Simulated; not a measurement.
# Geometry relaxation of CH6NOSi

System: CH6NOSi, multiplicity 2.
Method: r2SCAN/def2-SVP, UKS.

Figures and captions count atoms from 1; the log counts them from 0 in places.

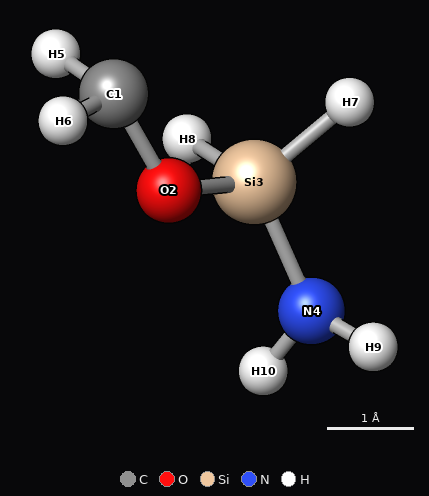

Fig. 1: The structure as given in the input (ball-and-stick view, seen at a tilt; atoms are numbered from 1 in the order of the input).

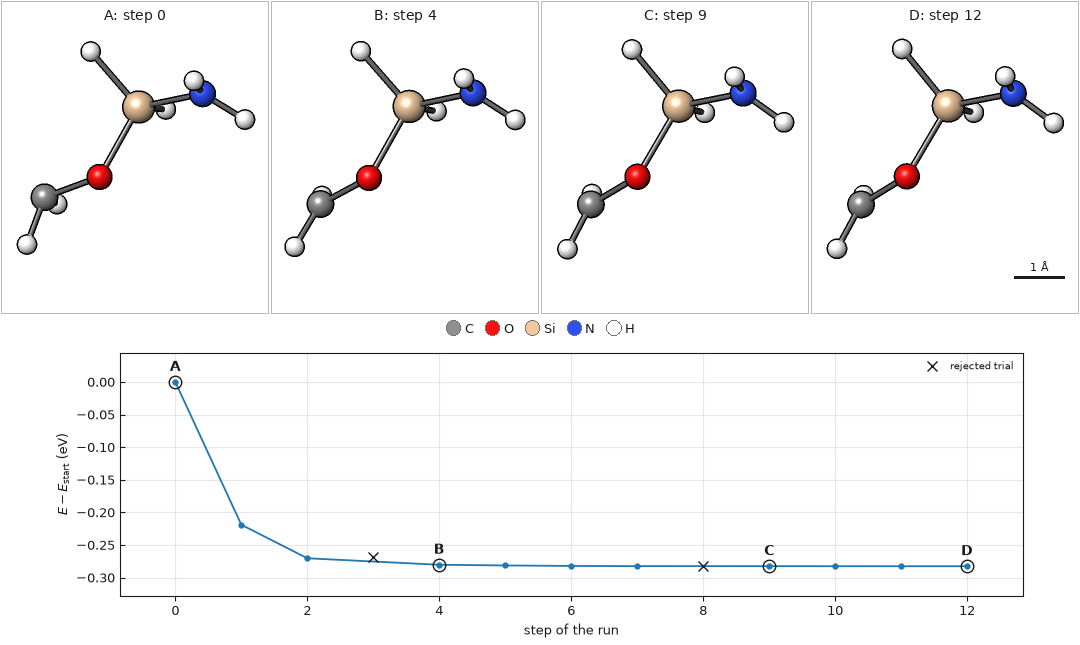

Fig. 2: Frames of the relaxation (ball-and-stick view, seen at a tilt) above the curves, on which the letters mark them (the first geometry is step 0 here and step 1 in the log).

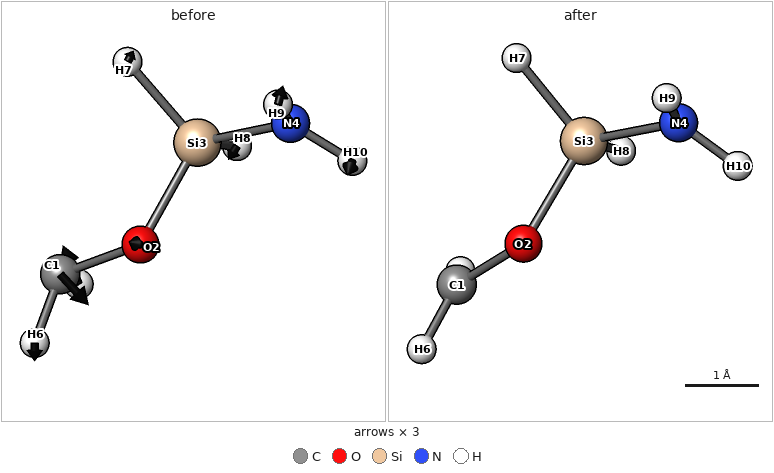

Fig. 3: Before (left) and after (right) the relaxation, at one scale (ball-and-stick view, seen at a tilt). The black arrows give the displacements, magnified 3 times. The energy falls by 0.283 eV in 12 geometry steps. Largest force component: 2.3 eV/Å at the start, 0.0045 eV/Å at the end. The line search rejected the trial steps at points 3, 8 (counted from 0) and went back. The largest moves after the best rigid fit, 0.20 Å, are those of C1 and H5. Largest moves by element: H 0.20 Å, C 0.20 Å, O 0.07 Å, Si 0.02 Å, N 0.02 Å. Among the contacts that change: C1–O2 1.407 → 1.356 Å, O2–Si3 1.648 → 1.690 Å, Si3–N4 1.701 → 1.710 Å, N4–H10 1.007 → 1.015 Å. Among the angles that change: H5–C1–H6 108.3° → 120.9°, O2–C1–H5 111.7° → 119.2°, O2–C1–H6 108.5° → 115.5°. (Atoms are counted from 1 in the order of the input.)

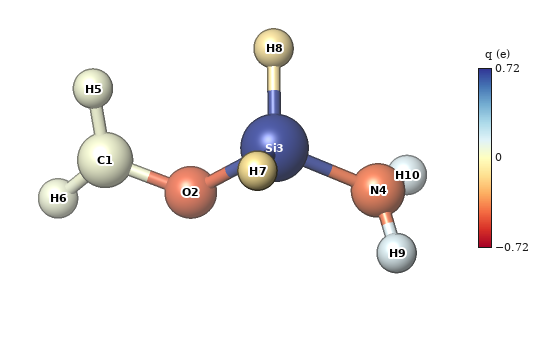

Fig. 4: Mulliken charges, as the colour of each atom (ball-and-stick view, seen at a tilt; atoms are numbered from 1 in the order of the input). By element: C +0.04, O −0.45, Si +0.68, N −0.42 and H −0.12 to +0.15 e.

These pictures come from the run below.

**The input**
```yaml
basis:
  gaussian:
    orbitals: def2-SVP
crystal:
  periodic: [false, false, false]
  atoms:
    - {symbol: C, position_ang: [-0.655300, 1.711900, 0.500200]}
    - {symbol: O, position_ang: [-0.610600, 0.508700, -0.227100]}
    - {symbol: Si, position_ang: [0.533800, -0.642700, 0.054300]}
    - {symbol: N, position_ang: [0.344700, -2.006900, -0.943700]}
    - {symbol: H, position_ang: [0.258400, 2.302900, 0.362300]}
    - {symbol: H, position_ang: [-1.501500, 2.301200, 0.142400]}
    - {symbol: H, position_ang: [0.421900, -1.079900, 1.472300]}
    - {symbol: H, position_ang: [1.874600, -0.055000, -0.212100]}
    - {symbol: H, position_ang: [-0.403400, -2.661100, -0.783300]}
    - {symbol: H, position_ang: [0.593600, -1.968000, -1.918400]}
magnetization:
  spin_polarized: true
  initial_magnetization: 1
hamiltonian:
  xc: {name: r2SCAN}
relax: {}
```

Launched with:
```bash
dft run in.yaml --threads 1 --pin off --max-ram 3480MiB --events-out events.jsonl --progress --plain --runs-dir runs
```

**What the program printed**
```
The last accepted step is kept in runs//last_step.txt (removed where the run ends without a failure and the disk answers)
Functional definition: r2SCAN
  name "r2SCAN"
  parameter k0 = 0.174
  parameter k1 = 0.065
  parameter a1 = 4.9479
  exchange = r2scan_x(k0 = k0, k1 = k1, a1 = a1)
  correlation = r2scan_c
1017 factors; their error is unknown
mean field evaluation 1: about -12531.5076 eV, gradient 4.5e1 eV
mean field evaluation 2: about -12518.1268 eV, gradient 7.0e1 eV
mean field evaluation 4: about -12539.6171 eV, gradient 4.8e0 eV
mean field evaluation 8: about -12539.6590 eV, gradient 1.5e-1 eV
mean field evaluation 16: about -12539.6591 eV, gradient 4.0e-5 eV
mean field -12539.65908101 eV, -460.8239715409 hartree, gradient 4.0e-5 eV, S^2 0.753743; 0 other end points of the search recorded, 0 dependent functions left out
the calculation of the forces begins
reference -12539.65909223 eV, -460.8239719533 hartree; 21, 20 occupied and 69, 70 virtual orbitals, 1017 factors
relax step   1: F+E_penalty+E_count = -12539.65908101 eV  Δ(F+E_penalty+E_count) = +0.000e0 eV  max|allowed force component| = 2.335e0 eV/Å  Δτ_max = 0.0000 Å  (30 SCF iters, accepted)
these checks for a lower state are left out or cut short: starts, cluster_reference, orbital_swaps, neighbouring_geometries, increment
1017 factors; their error is unknown
mean field -12539.87797784 eV, -460.8320158510 hartree, gradient 9.7e-6 eV, S^2 0.754663; 0 other end points of the search recorded, 0 dependent functions left out
[... from here on the field's lines of each further geometry are left out, up to the last ...]
relax step   2: F+E_penalty+E_count = -12539.87797784 eV  Δ(F+E_penalty+E_count) = -2.189e-1 eV  max|allowed force component| = 1.403e0 eV/Å  Δτ_max = 0.1069 Å  (33 SCF iters, accepted)
relax step   3: F+E_penalty+E_count = -12539.92936737 eV  Δ(F+E_penalty+E_count) = -5.139e-2 eV  max|allowed force component| = 4.022e-1 eV/Å  Δτ_max = 0.0523 Å  (34 SCF iters, accepted)
relax step   4: F+E_penalty+E_count = -12539.92801171 eV  Δ(F+E_penalty+E_count) = +1.356e-3 eV  max|allowed force component| = 3.913e-1 eV/Å  Δτ_max = 0.1523 Å  (32 SCF iters, rejected (line search))
relax step   5: F+E_penalty+E_count = -12539.93935644 eV  Δ(F+E_penalty+E_count) = -9.989e-3 eV  max|allowed force component| = 1.410e-1 eV/Å  Δτ_max = 0.0746 Å  (34 SCF iters, accepted)
relax step   6: F+E_penalty+E_count = -12539.94039729 eV  Δ(F+E_penalty+E_count) = -1.041e-3 eV  max|allowed force component| = 2.577e-2 eV/Å  Δτ_max = 0.0219 Å  (34 SCF iters, accepted)
relax step   7: F+E_penalty+E_count = -12539.94112255 eV  Δ(F+E_penalty+E_count) = -7.253e-4 eV  max|allowed force component| = 3.313e-2 eV/Å  Δτ_max = 0.0324 Å  (33 SCF iters, accepted)
relax step   8: F+E_penalty+E_count = -12539.94145949 eV  Δ(F+E_penalty+E_count) = -3.369e-4 eV  max|allowed force component| = 1.869e-2 eV/Å  Δτ_max = 0.0298 Å  (33 SCF iters, accepted)
relax step   9: F+E_penalty+E_count = -12539.94096091 eV  Δ(F+E_penalty+E_count) = +4.986e-4 eV  max|allowed force component| = 1.588e-1 eV/Å  Δτ_max = 0.0107 Å  (35 SCF iters, rejected (line search))
relax step  10: F+E_penalty+E_count = -12539.94151292 eV  Δ(F+E_penalty+E_count) = -5.343e-5 eV  max|allowed force component| = 5.900e-3 eV/Å  Δτ_max = 0.0052 Å  (26 SCF iters, accepted)
relax step  11: F+E_penalty+E_count = -12539.94155499 eV  Δ(F+E_penalty+E_count) = -4.207e-5 eV  max|allowed force component| = 1.002e-2 eV/Å  Δτ_max = 0.0151 Å  (34 SCF iters, accepted)
relax step  12: F+E_penalty+E_count = -12539.94158808 eV  Δ(F+E_penalty+E_count) = -3.309e-5 eV  max|allowed force component| = 1.406e-2 eV/Å  Δτ_max = 0.0200 Å  (34 SCF iters, accepted)
the calculation of the forces begins
reference -12539.94161235 eV, -460.8343543763 hartree; 21, 20 occupied and 69, 70 virtual orbitals, 1017 factors
relax step  13: F+E_penalty+E_count = -12539.94160116 eV  Δ(F+E_penalty+E_count) = -1.308e-5 eV  max|allowed force component| = 4.527e-3 eV/Å  Δτ_max = 0.0073 Å  (27 SCF iters, accepted)
1017 factors; their error is unknown
mean field -12539.94160116 eV, -460.8343539648 hartree, gradient 1.4e-5 eV, S^2 0.755125; 1 other end points of the search recorded, 0 dependent functions left out
the calculation of the forces begins
reference -12539.94161235 eV, -460.8343543763 hartree; 21, 20 occupied and 69, 70 virtual orbitals, 1017 factors
Total energy: -12539.94161235 eV, -460.8343543763 hartree
Atom 0 at    -0.644653     1.759991     0.309440 Å, force     0.002096     0.003768    -0.000227 eV/Å
Atom 1 at    -0.669628     0.496454    -0.182853 Å, force     0.000160     0.001264     0.001698 eV/Å
Atom 2 at     0.540906    -0.654807     0.072114 Å, force     0.000913    -0.001173    -0.000742 eV/Å
Atom 3 at     0.359620    -2.014980    -0.948797 Å, force    -0.000622     0.000663     0.001512 eV/Å
Atom 4 at     0.322372     2.229135     0.533309 Å, force    -0.004527    -0.003259    -0.001324 eV/Å
Atom 5 at    -1.526799     2.367145     0.092197 Å, force     0.000976    -0.001013     0.000334 eV/Å
Atom 6 at     0.457988    -1.126421     1.482504 Å, force    -0.000300     0.000133    -0.000610 eV/Å
Atom 7 at     1.842081     0.015508    -0.218802 Å, force     0.000404    -0.001360    -0.000429 eV/Å
Atom 8 at    -0.340158    -2.720807    -0.742963 Å, force     0.000940     0.000437    -0.000890 eV/Å
Atom 9 at     0.514470    -1.940118    -1.949249 Å, force    -0.000040     0.000540     0.000678 eV/Å
Dipole moment:     0.008849    -0.175005    -0.196857 e Å
```

**Trajectory as extended XYZ (Å, eV, eV/Å), 13 frames, from step=1 to step=13**
```
10
Properties=species:S:1:pos:R:3:forces:R:3 step=1 energy=-12539.65908
C    -0.6553    1.7119    0.5002    0.1694  -0.7295  -2.3348
O    -0.6106    0.5087   -0.2271   -0.9639   1.6622   0.9329
Si    0.5338   -0.6427    0.0543    0.9009  -0.7159   0.4496
N     0.3447   -2.0069   -0.9437    0.1455   0.0046   0.0755
H     0.2584    2.3029    0.3623    0.5117  -0.0147   0.6914
H    -1.5015    2.3012    0.1424   -0.6299   0.0230   0.5184
H     0.4219   -1.0799    1.4723   -0.0270  -0.0269   0.0467
H     1.8746   -0.0550   -0.2121    0.0907   0.0731  -0.0506
H    -0.4034   -2.6611   -0.7833   -0.2786  -0.2579   0.0419
H     0.5936   -1.9680   -1.9184    0.0812  -0.0178  -0.3710
10
Properties=species:S:1:pos:R:3:forces:R:3 step=2 energy=-12539.87798
C    -0.6494    1.7377    0.3966    0.1573  -0.1502  -0.9379
O    -0.6264    0.5083   -0.2481   -0.5288   1.4030   0.5248
Si    0.5360   -0.6459    0.0527    0.5496  -0.4436   0.2032
N     0.3508   -2.0215   -0.9404    0.0297  -0.0399  -0.0192
H     0.3177    2.3015    0.4435   -0.4924  -0.3950   0.1201
H    -1.5681    2.3288    0.1940    0.3660  -0.3524   0.1932
H     0.4178   -1.0770    1.4744   -0.0149   0.0139  -0.0012
H     1.8743   -0.0472   -0.2298   -0.0083   0.0344   0.0014
H    -0.3984   -2.6829   -0.7747   -0.0594  -0.0598  -0.0019
H     0.6020   -1.9907   -1.9213    0.0012  -0.0104  -0.0826
10
Properties=species:S:1:pos:R:3:forces:R:3 step=3 energy=-12539.92937
C    -0.6442    1.7410    0.3447    0.1182   0.4022  -0.1039
O    -0.6378    0.5200   -0.2476   -0.1523   0.1298   0.0390
Si    0.5399   -0.6428    0.0551    0.2033  -0.2191   0.0298
N     0.3515   -2.0212   -0.9392    0.0060  -0.0098  -0.0155
H     0.3270    2.2669    0.4783   -0.3870  -0.1934  -0.0027
H    -1.5701    2.3233    0.2022    0.2662  -0.1496   0.0594
H     0.4199   -1.0686    1.4782   -0.0103   0.0165  -0.0114
H     1.8725   -0.0319   -0.2318   -0.0354   0.0203   0.0056
H    -0.3958   -2.6865   -0.7684    0.0068   0.0053  -0.0061
H     0.5932   -1.9892   -1.9246   -0.0155  -0.0021   0.0058
10
Properties=species:S:1:pos:R:3:forces:R:3 step=4 energy=-12539.92801 accepted=F
C    -0.6486    1.7709    0.3129   -0.0469  -0.3913  -0.0718
O    -0.5978    0.5213   -0.2201   -0.2212   0.2693  -0.0427
Si    0.5674   -0.6639    0.0448    0.0528   0.2120   0.1387
N     0.3454   -2.0377   -0.9488    0.0023   0.0186   0.0476
H     0.2672    2.2770    0.6180    0.2501   0.0273   0.0446
H    -1.5574    2.3329    0.1126   -0.1623   0.0709  -0.0615
H     0.4533   -1.0598    1.4776    0.0528  -0.1192  -0.0384
H     1.8807   -0.0233   -0.2562    0.0627  -0.1059  -0.0209
H    -0.3960   -2.7017   -0.7502   -0.0049  -0.0065   0.0137
H     0.5420   -2.0047   -1.9437    0.0146   0.0249  -0.0093
10
Properties=species:S:1:pos:R:3:forces:R:3 step=5 energy=-12539.93936
C    -0.6518    1.7563    0.3236    0.1410   0.0712   0.0212
O    -0.6339    0.5195   -0.2310   -0.0514  -0.0128  -0.0119
Si    0.5518   -0.6491    0.0538    0.0251  -0.0009   0.0181
N     0.3516   -2.0250   -0.9414   -0.0017  -0.0075  -0.0181
H     0.3046    2.2551    0.5485   -0.1192  -0.0529  -0.0147
H    -1.5602    2.3391    0.1496    0.0123  -0.0065  -0.0089
H     0.4425   -1.0756    1.4772    0.0070  -0.0078  -0.0069
H     1.8756   -0.0278   -0.2450   -0.0112   0.0054   0.0034
H    -0.3883   -2.6945   -0.7548    0.0065   0.0065  -0.0013
H     0.5643   -1.9870   -1.9336   -0.0084   0.0053   0.0190
10
Properties=species:S:1:pos:R:3:forces:R:3 step=6 energy=-12539.94040
C    -0.6515    1.7584    0.3180    0.0171   0.0025   0.0048
O    -0.6385    0.5150   -0.2217   -0.0258  -0.0213  -0.0077
Si    0.5526   -0.6505    0.0571    0.0030   0.0181   0.0069
N     0.3523   -2.0236   -0.9420   -0.0010  -0.0117  -0.0099
H     0.3009    2.2474    0.5597    0.0034   0.0052   0.0063
H    -1.5536    2.3458    0.1299    0.0059  -0.0015  -0.0093
H     0.4520   -1.0838    1.4788    0.0036  -0.0060  -0.0037
H     1.8720   -0.0223   -0.2450   -0.0039   0.0083   0.0038
H    -0.3832   -2.6968   -0.7519    0.0022   0.0009   0.0009
H     0.5533   -1.9785   -1.9360   -0.0044   0.0055   0.0080
10
Properties=species:S:1:pos:R:3:forces:R:3 step=7 energy=-12539.94112
C    -0.6513    1.7584    0.3139   -0.0191  -0.0269  -0.0029
O    -0.6491    0.5071   -0.2084   -0.0047  -0.0121  -0.0009
Si    0.5514   -0.6520    0.0610   -0.0169   0.0290   0.0018
N     0.3540   -2.0219   -0.9432    0.0034  -0.0085  -0.0096
H     0.3022    2.2344    0.5715    0.0331   0.0178   0.0084
H    -1.5408    2.3563    0.1021    0.0007   0.0029  -0.0058
H     0.4625   -1.0946    1.4806    0.0014  -0.0069  -0.0023
H     1.8624   -0.0076   -0.2428    0.0013   0.0004   0.0007
H    -0.3727   -2.7031   -0.7475    0.0046   0.0017   0.0020
H     0.5377   -1.9659   -1.9402   -0.0039   0.0024   0.0086
10
Properties=species:S:1:pos:R:3:forces:R:3 step=8 energy=-12539.94146
C    -0.6510    1.7576    0.3123   -0.0187  -0.0179  -0.0062
O    -0.6617    0.5004   -0.1966    0.0070   0.0045   0.0055
Si    0.5470   -0.6519    0.0646   -0.0084   0.0074  -0.0036
N     0.3571   -2.0195   -0.9446   -0.0033  -0.0053  -0.0133
H     0.3070    2.2216    0.5776    0.0183   0.0096   0.0023
H    -1.5266    2.3680    0.0786    0.0027  -0.0021   0.0004
H     0.4678   -1.1062    1.4810   -0.0005  -0.0010  -0.0017
H     1.8511    0.0064   -0.2402   -0.0012   0.0022   0.0036
H    -0.3560   -2.7130   -0.7414    0.0087   0.0066  -0.0021
H     0.5215   -1.9523   -1.9444   -0.0047  -0.0040   0.0151
10
Properties=species:S:1:pos:R:3:forces:R:3 step=9 energy=-12539.94096 accepted=F
C    -0.6507    1.7583    0.3158   -0.0041  -0.0119  -0.0132
O    -0.6617    0.5028   -0.1964   -0.0053  -0.0265  -0.0156
Si    0.5452   -0.6519    0.0612   -0.0037   0.0136   0.0140
N     0.3596   -2.0203   -0.9479   -0.0220   0.0246   0.1536
H     0.3097    2.2230    0.5718    0.0118   0.0134   0.0069
H    -1.5256    2.3686    0.0798   -0.0012   0.0078   0.0054
H     0.4650   -1.1098    1.4740   -0.0114  -0.0194   0.0390
H     1.8489    0.0095   -0.2302    0.0234   0.0126  -0.0242
H    -0.3485   -2.7156   -0.7359   -0.0086  -0.0164  -0.0071
H     0.5144   -1.9535   -1.9454    0.0212   0.0021  -0.1588
10
Properties=species:S:1:pos:R:3:forces:R:3 step=10 energy=-12539.94151
C    -0.6502    1.7574    0.3128    0.0019  -0.0033  -0.0009
O    -0.6623    0.5004   -0.1961   -0.0006   0.0019   0.0012
Si    0.5461   -0.6519    0.0647   -0.0043   0.0005  -0.0011
N     0.3578   -2.0191   -0.9454    0.0021   0.0059   0.0040
H     0.3095    2.2222    0.5731   -0.0007   0.0004  -0.0020
H    -1.5260    2.3679    0.0801   -0.0001   0.0008   0.0007
H     0.4652   -1.1089    1.4800    0.0011  -0.0011   0.0008
H     1.8494    0.0092   -0.2370    0.0014  -0.0006   0.0019
H    -0.3524   -2.7145   -0.7400   -0.0004  -0.0027   0.0001
H     0.5190   -1.9517   -1.9453   -0.0004  -0.0017  -0.0049
10
Properties=species:S:1:pos:R:3:forces:R:3 step=11 energy=-12539.94155
C    -0.6484    1.7583    0.3119    0.0089   0.0100   0.0023
O    -0.6655    0.4993   -0.1918   -0.0003  -0.0037  -0.0022
Si    0.5435   -0.6526    0.0668    0.0079  -0.0060   0.0050
N     0.3586   -2.0175   -0.9473   -0.0016   0.0062   0.0084
H     0.3145    2.2245    0.5590   -0.0085  -0.0051  -0.0031
H    -1.5258    2.3683    0.0841   -0.0012   0.0004   0.0008
H     0.4628   -1.1150    1.4804   -0.0041  -0.0024  -0.0001
H     1.8468    0.0113   -0.2286   -0.0010   0.0029  -0.0040
H    -0.3459   -2.7181   -0.7400   -0.0009  -0.0019  -0.0012
H     0.5155   -1.9474   -1.9476    0.0007  -0.0004  -0.0060
10
Properties=species:S:1:pos:R:3:forces:R:3 step=12 energy=-12539.94159
C    -0.6455    1.7594    0.3105    0.0066   0.0115   0.0008
O    -0.6686    0.4973   -0.1854   -0.0016  -0.0002  -0.0010
Si    0.5415   -0.6539    0.0705    0.0010  -0.0082  -0.0012
N     0.3598   -2.0155   -0.9486   -0.0046   0.0008   0.0141
H     0.3207    2.2277    0.5403   -0.0094  -0.0061  -0.0024
H    -1.5259    2.3677    0.0896    0.0005  -0.0006   0.0012
H     0.4577   -1.1241    1.4813    0.0021   0.0002   0.0013
H     1.8430    0.0152   -0.2214    0.0013   0.0003   0.0007
H    -0.3397   -2.7210   -0.7408    0.0019   0.0016  -0.0022
H     0.5131   -1.9417   -1.9491    0.0022   0.0006  -0.0111
10
Properties=species:S:1:pos:R:3:forces:R:3 step=13 energy=-12539.94160
C    -0.6447    1.7600    0.3094    0.0021   0.0038  -0.0002
O    -0.6696    0.4965   -0.1829    0.0002   0.0013   0.0017
Si    0.5409   -0.6548    0.0721    0.0009  -0.0012  -0.0007
N     0.3596   -2.0150   -0.9488   -0.0006   0.0007   0.0015
H     0.3224    2.2291    0.5333   -0.0045  -0.0033  -0.0013
H    -1.5268    2.3671    0.0922    0.0010  -0.0010   0.0003
H     0.4580   -1.1264    1.4825   -0.0003   0.0001  -0.0006
H     1.8421    0.0155   -0.2188    0.0004  -0.0014  -0.0004
H    -0.3402   -2.7208   -0.7430    0.0009   0.0004  -0.0009
H     0.5145   -1.9401   -1.9492    0.0000   0.0005   0.0007
```

**Summary**

- outcome: converged
- total energy: −460.834354 hartree
- basis functions: 90
- largest force: 0.006 eV/Å
- ⟨S²⟩: 0.755
- SCF solution under orbital rotations: stable
- dipole moment: 1.27 D
- hardware: 1 thread of AMD EPYC (Zen 5), 24 GiB of memory available, shared host
- wall time: 37 s
- peak memory: 0.23 GiB
